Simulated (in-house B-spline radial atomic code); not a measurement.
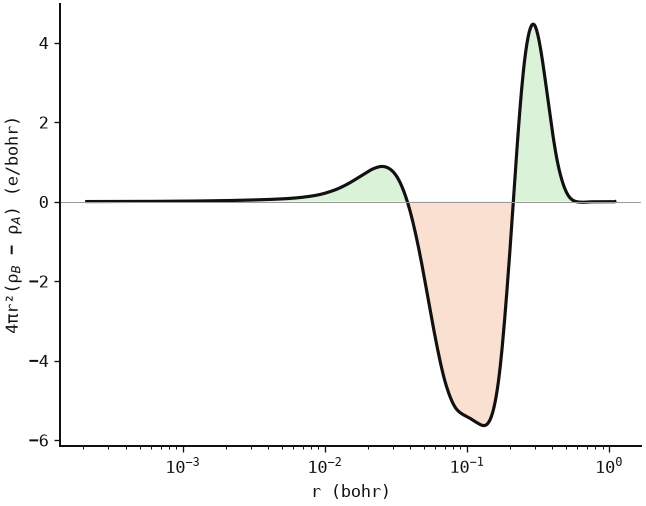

Am⁴⁷⁺ (Z = 95, 48 electrons) was computed in two configurations: [Ar] 3d10 4s2 4p5 4d10 4f3 (4p1/2: 2, 4p3/2: 3, 4f5/2: 1.2857, 4f7/2: 1.7143); [Ar] 3d9 4s2 4p6 4d10 4f3 (3d3/2: 3, 3d5/2: 6, 4f5/2: 1.2857, 4f7/2: 1.7143). Method: Dirac-Hartree-Fock, average of configuration, Fermi nucleus, basis-set limit; computed with an in-house B-spline radial code.

The plot shows the radial density of run B less that of run A; on the logarithmic r axis, areas aren't charges.

**Assign A and B and describe the change of the density.**

A is [Ar] 3d10 4s2 4p5 4d10 4f3 (4p1/2: 2, 4p3/2: 3, 4f5/2: 1.2857, 4f7/2: 1.7143); B is [Ar] 3d9 4s2 4p6 4d10 4f3 (3d3/2: 3, 3d5/2: 6, 4f5/2: 1.2857, 4f7/2: 1.7143). B holds 0.70 electrons more than A where the difference is positive (most at r = 0.29 bohr) and 0.70 electrons fewer where it is negative (most at r = 0.13 bohr), with no net change. The energy of B less that of A is 3175 eV.

Two timed runs behind this took 1.1 s of wall time each, on one thread (processor not recorded).
